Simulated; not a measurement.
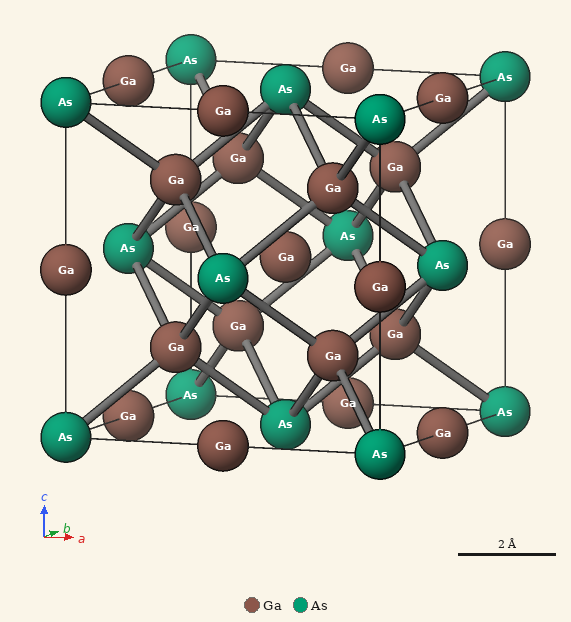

*The structure (ball-and-stick view of the cell 4 times as large as that of the calculation, set on its symmetry axes, seen slightly off an axis).*

# Ga$_{3}$As: single-point calculation

- system: Ga$_{3}$As (Fm-3m, 4 atoms in the cell)
- method: DFT r2SCAN, scalar-relativistic, plane waves, PAW, no spin polarisation

The structure was made by swapping elements on the sites of another compound; it need not be a known phase. It belongs to a series of runs on one base structure; here: anti-BiF3 (D0_3) type (Fm-3m, No. 225).

**Input file**
```yaml
crystal:
  lattice:
    - [0.0, 3.4986789757, 3.4986789757]
    - [3.4986789757, 0.0, 3.4986789757]
    - [3.4986789757, 3.4986789757, 0.0]
  atoms:
    - { symbol: Ga, position: [0.5, 0.5, 0.5] }
    - { symbol: Ga, position: [0.25, 0.25, 0.25] }
    - { symbol: Ga, position: [0.75, 0.75, 0.75] }
    - { symbol: As, position: [0.0, 0.0, 0.0] }
basis:
  ecutwfc: 500
kpoints:
  mp_grid: { grid: [4, 4, 4] }
hamiltonian:
  xc: r2scan
scf:
  occupations: { method: gaussian, width: 0.1 }
  lower_state_search: "off"
output:
  forces: true
  stress: true
  eigenvalues: true
```

Launched with:
```bash
dft run input.yaml --threads 1 --pin off --max-ram 3072MiB --backend cpu --events-out ev --progress --plain --runs-dir out
```

**The program's output**
```
Engine: dft, aarch64-unknown-linux-gnu
Pseudopotentials: kind: paw
Pseudopotential: Ga, paw, valence charge 13, recommended cutoff 500 eV (meta_gga), Ga.paw
Pseudopotential: As, paw, valence charge 15, recommended cutoff 500 eV (meta_gga), As.paw
Functional definition: r2SCAN
  parameter k0 = 0.174
  parameter k1 = 0.065
  parameter a1 = 4.9479
  exchange = r2scan_x(k0 = k0, k1 = k1, a1 = a1)
  correlation = r2scan_c
Crystal: 4 atoms, lattice volume = 85.653 Å³
Basis set: ecut = 500 eV, 2109 PW (Γ), exchange–correlation on 160×160×160 points (64 copies of the dense FFT grid, shifted against one another)
Bands: 33, of which v1, the nominal top of the filled ones, is band 27 counted from 1 (26 counted from 0)
Symmetry: 48 space group operations
Space group: Fm-3m (ITA 225), of the structure as read, at distance tolerance 4.4e-5 Å
k-points: 8 of 64
Non-local potential: Ga, projectors of the file, l = 0: 2, l = 1: 2, l = 2: 3, l = 3: 1
Non-local potential: As, projectors of the file, l = 0: 2, l = 1: 2, l = 2: 3, l = 3: 1
PAW form: soft (Blöchl's): semilocal exchange-correlation on the pseudo side does not see the compensation charge
PAW frozen core: Ga, regenerated for the run's functional (the file was generated under x = pbe(κ = 0.804, μ = 0.2195149727645171), c = pbe(β = 0.06672455060314922))
PAW frozen core: As, regenerated for the run's functional (the file was generated under x = pbe(κ = 0.804, μ = 0.2195149727645171), c = pbe(β = 0.06672455060314922))
PAW one-centre angular grid: Ga, 590 points (default); XC on 160 Gauss nodes
PAW one-centre angular grid: As, 590 points (default); XC on 160 Gauss nodes
Initial density: superposition of atomic densities (neutral atoms: chi_scale 0, normalization atom), corrected by the library's trained network
Initial wavefunctions: pseudopotential atomic-orbital guess
Functional: x = r2scan, c = r2scan; τ floored in thin density (d = 2e-4 eV/Å³)
SCF iter   1: F=-16234.065666 eV  HF=-16234.093514 eV  |F-HF|=2.78e-2  |Δ(HF+E_count)|=         —  Δρ=7.45e-3  dr2=3.78e-2  dr2_τ=5.25e-4  ethr=1.77e-3  ⟨swp⟩=5.4  Hψ=981  notcnv=0  defer=1
preconditioner: auto → none  [insulator: Δε(μ)=0.231 eV  Ē_g=15.275 eV  σ=0.100 eV  W_gap=0.90  n_scr=14 (ndim 8)  ℏωp=26.6 eV  f_vac=0.000  D(μ)=1.83/eV (n_scr^D=14)  ε∞_Penn≈4.0]
SCF iter   2: F=-16234.102115 eV  HF=-16234.103113 eV  |F-HF|=9.98e-4  |Δ(HF+E_count)|=   9.60e-3  Δρ=1.64e-3  dr2=1.77e-3  dr2_τ=1.73e-4  ethr=7.00e-5  ⟨swp⟩=2.0  Hψ=615  notcnv=0  defer=9
SCF iter   3: F=-16234.104579 eV  HF=-16234.103795 eV  |F-HF|=7.84e-4  |Δ(HF+E_count)|=   6.82e-4  Δρ=8.06e-4  dr2=6.23e-4  dr2_τ=5.74e-6  ethr=3.27e-6  ⟨swp⟩=2.0  Hψ=502  notcnv=0  defer=9
SCF iter   4: F=-16234.104577 eV  HF=-16234.104893 eV  |F-HF|=3.17e-4  |Δ(HF+E_count)|=   1.10e-3  Δρ=4.95e-4  dr2=4.24e-4  dr2_τ=5.54e-6  ethr=1.15e-6  ⟨swp⟩=2.0  Hψ=464  notcnv=0  defer=9
SCF iter   5: F=-16234.104900 eV  HF=-16234.104897 eV  |F-HF|=3.95e-6  |Δ(HF+E_count)|=   3.05e-6  Δρ=1.07e-4  dr2=8.67e-6  dr2_τ=1.35e-7  ethr=7.86e-7  ⟨swp⟩=2.0  Hψ=463  notcnv=0  defer=9
SCF iter   6: F=-16234.104903 eV  HF=-16234.104903 eV  |F-HF|=7.94e-7  |Δ(HF+E_count)|=   6.09e-6  Δρ=3.23e-5  dr2=6.16e-7  dr2_τ=8.07e-9  ethr=1.61e-8  ⟨swp⟩=2.0  Hψ=473  notcnv=0  defer=9
SCF iter   7: F=-16234.104904 eV  HF=-16234.104904 eV  |F-HF|=8.23e-8  |Δ(HF+E_count)|=   1.23e-6  Δρ=1.57e-5  dr2=3.54e-7  dr2_τ=3.41e-9  ethr=1.85e-10  ⟨swp⟩=8.1  Hψ=1243  notcnv=0
SCF iter   8: F=-16234.104904 eV  HF=-16234.104904 eV  |F-HF|=6.36e-9  |Δ(HF+E_count)|=   3.01e-7  Δρ=4.09e-6  dr2=1.65e-8  dr2_τ=1.17e-10  ethr=1.85e-10  ⟨swp⟩=3.8  Hψ=1142  notcnv=0
SCF 1 converged in 8 iterations: F = -16234.104904 eV  dr2 = 1.65e-8
  greatest PAW one-centre occupation: 0.999 electrons in one spin orbital (limit 2), on the As atom at site 3 (counted from 0), in its partial waves of l = 2
SCF converged after 8 iterations
Free energy (F): -16234.104904 eV
Harris-Foulkes:  -16234.104904 eV  (|F-HF|=6.36e-9)
Internal energy: -16234.092283 eV  (E = F + TS)
E sigma→0 (E₀):  -16234.098594 eV
Entropy (-TS):   -0.012621 eV (-3.155 meV/atom)
Fermi energy:    8.282210 eV
--- Per-component energies (eV) ---
  E_band       = -426.443149
  E_kinetic    = 440.206473
  E_local      = -7198.893215  (includes V_loc(G=0)·N_el)
  E_nonlocal   = 597.551531
  E_hartree    = 3502.749325
  E_xc         = -259.939485
  E_vxc        = -261.681702  (∫ρ·V_xc dr)
  E_paw        = -7841.440446  (= ΣΔE_a)
  E_vpaw       = -1023.782956  (= ΣTr[D̂ρ^β])
  E_aug_tail   = -0.000133  (compensation charges beyond the density's cutoff)
  E_vtau       = 14.659503  (kinetic-family band-sum trace: ∫τ·v_τ [+ j·A + Jᵃ·Aᵃ] dr)
  E_ewald      = -5470.909718
  E_core_change = -3.416617  (= ΣΔE_core)
  E_smearing   = -0.012621  (= −TS)
  E_closure    = 0.000000  (closes the sum)
  Σ components = -16234.104904   (vs F -16234.104904, Δ=0.00e0)
--- Forces (eV/Å), atoms counted from 1 ---
  atom   1  Ga     0.00000000    -0.00000000     0.00000000
  atom   2  Ga     0.00000000     0.00000000     0.00000000
  atom   3  Ga    -0.00000000     0.00000000     0.00000000
  atom   4  As     0.00000000    -0.00000000    -0.00000000
  max |Σ_I F_I| component: 2.31e-18 eV/Å
--- Stress (GPa, compression-positive) ---
       -2.998889      -0.000000       0.000000
       -0.000000      -2.998889      -0.000000
        0.000000      -0.000000      -2.998889
  P = ⅓ Tr σ = -2.9989 GPa (-29.989 kbar)
--- Band table (eV; the first three rows and the last of 8) ---
  k-point 0: bands = ["-27.8138", "-27.8138", "-27.8138", "-27.8120", "-27.8120", "-6.9326", "-6.9326", "-6.9326", "-6.9176", "-6.9176", "-6.6088", "-6.6088", "-6.6088", "-6.5937", "-6.5937", "-6.5297", "-6.5297", "-6.5297", "-6.5070", "-6.5070", "-3.7912", "2.1898", "5.9363", "6.7693", "6.7693", "6.7693", "8.3502", "8.6585", "8.6585", "8.6585", "9.7132", "9.7132", "9.7132"]
  k-point 1: bands = ["-27.8138", "-27.8138", "-27.8138", "-27.8120", "-27.8120", "-6.9358", "-6.9358", "-6.9337", "-6.9133", "-6.9133", "-6.5948", "-6.5939", "-6.5939", "-6.5845", "-6.5845", "-6.5530", "-6.5377", "-6.5377", "-6.5201", "-6.5201", "-3.3506", "1.3730", "4.2640", "6.3272", "6.3272", "6.4138", "7.6456", "8.3795", "8.3795", "10.5091", "10.5091", "11.7999", "13.4952"]
  k-point 2: bands = ["-27.8138", "-27.8137", "-27.8137", "-27.8120", "-27.8120", "-6.9390", "-6.9390", "-6.9327", "-6.9088", "-6.9088", "-6.5944", "-6.5724", "-6.5724", "-6.5658", "-6.5597", "-6.5597", "-6.5586", "-6.5586", "-6.5427", "-6.5427", "-2.6674", "0.1951", "3.5514", "5.5746", "6.1324", "6.1324", "7.6886", "7.6886", "10.1077", "11.3967", "13.1326", "13.1326", "14.0508"]
  k-point 7: bands = ["-27.8138", "-27.8138", "-27.8137", "-27.8120", "-27.8120", "-6.9399", "-6.9374", "-6.9374", "-6.9173", "-6.9026", "-6.6055", "-6.5957", "-6.5854", "-6.5854", "-6.5542", "-6.5519", "-6.5519", "-6.5340", "-6.5340", "-6.5246", "-2.2819", "1.7675", "1.7675", "1.8234", "7.0052", "7.5366", "7.9931", "7.9931", "11.9062", "11.9062", "13.9580", "14.2527", "14.7445"]
```

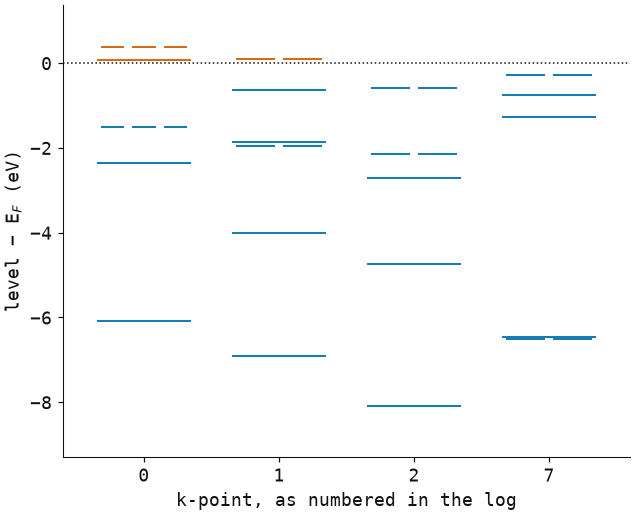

*Kohn–Sham levels near the Fermi level (dotted) at the few k-points that the log prints; levels within 0.02 eV of each other stand side by side.*

The system is metallic on the full mesh.

**Key numbers**

```json
{"quantity": "outcome", "value": "converged"}
{"quantity": "space group (tolerance 0.01 Å)", "value": "Fm-3m (225)"}
{"quantity": "electrons treated", "value": "54"}
{"quantity": "free energy", "value": "−16234.1049 eV"}
{"quantity": "Fermi energy", "value": "8.282 eV"}
{"quantity": "gap on the k-point mesh", "value": "none (metallic)"}
{"quantity": "pressure", "value": "−3.00 GPa"}
{"quantity": "largest force (length of the vector)", "value": "under 0.001 eV/Å"}
{"quantity": "hardware", "value": "1 thread of Arm Neoverse V2, 24 GiB of memory available, shared host"}
{"quantity": "wall time", "value": "6.2 s"}
{"quantity": "peak memory", "value": "0.6 GiB"}
```
